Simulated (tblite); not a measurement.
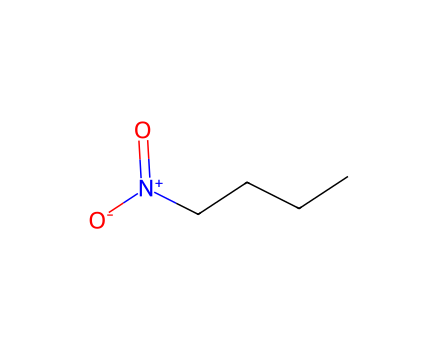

The picture comes from a calculation with tblite.

A structural formula.

**Write the SMILES.**

CCCC[N+](=O)[O-]

**Give the formula, hydrogens included.**

C4H9NO2.

**An optimisation with GFN2-xTB gave a structure of which point group?**

C1. Other conformers may differ.

Cost: the GFN2-xTB harmonic vibrations run behind this (16 atoms in its input) took 0.35 s (wall time) on one thread of Intel Xeon Platinum 8488C, with a peak memory of 0.18 GiB. The host was shared with other jobs.
